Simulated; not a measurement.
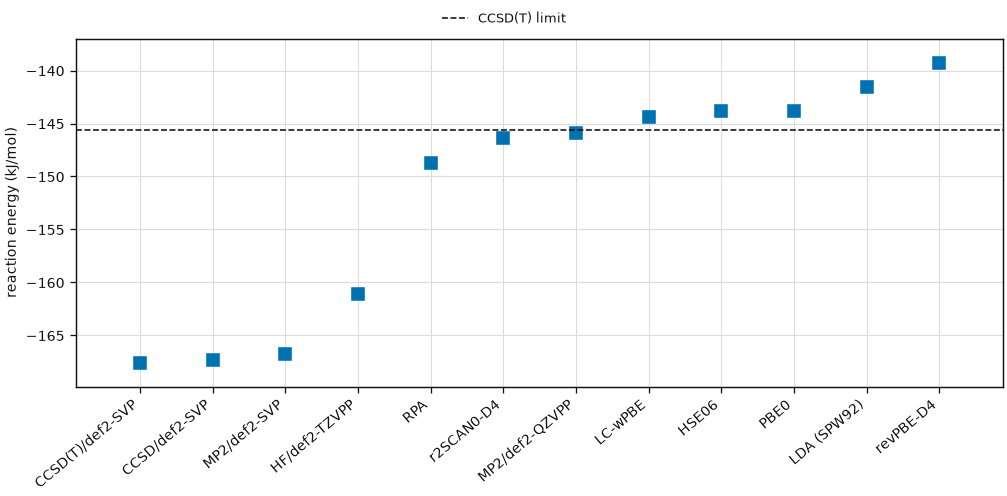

Electronic reaction energy of C₃H₉B (BC(C)C) + SiH₄O (O[SiH3]) → BSiH₅O (BO[SiH3]) + C₃H₈ (CCC) (SMILES in brackets) at several levels (functionals in def2-TZVPP unless a basis is named), isolated molecules at PBE0-D4 triple-zeta geometries, minima by their frequencies, no zero-point or thermal terms. The line is frozen-core CCSD(T) at the basis limit (MP2 extrapolated from triple and quadruple zeta, plus CCSD(T) less MP2 in a smaller set). RPA holds a correlation term that converges slowly with the basis, so part of the distance to the limit is basis error. No dispersion term is added to LC-wPBE, HSE06 and PBE0. The distance of CCSD(T)/def2-SVP, CCSD/def2-SVP, MP2/def2-SVP and MP2/def2-QZVPP to the limit includes basis error.

Which level comes closest to the line (CCSD(T) limit), and which misses most?

Closest MP2/def2-QZVPP (−145.9 kJ/mol), against −145.6 kJ/mol; farthest CCSD(T)/def2-SVP (−167.6 kJ/mol).

Give the values.

```tsv
level	kJ/mol	less CCSD(T) limit
CCSD(T)/def2-SVP	−167.6	−22.0
CCSD/def2-SVP	−167.3	−21.7
MP2/def2-SVP	−166.7	−21.1
HF/def2-TZVPP	−161.1	−15.5
RPA	−148.7	−3.1
r2SCAN0-D4	−146.3	−0.7
MP2/def2-QZVPP	−145.9	−0.3
LC-wPBE	−144.3	1.3
HSE06	−143.8	1.8
PBE0	−143.8	1.8
LDA (SPW92)	−141.6	4.0
revPBE-D4	−139.3	6.4
CCSD(T) limit	−145.6	0.0
```
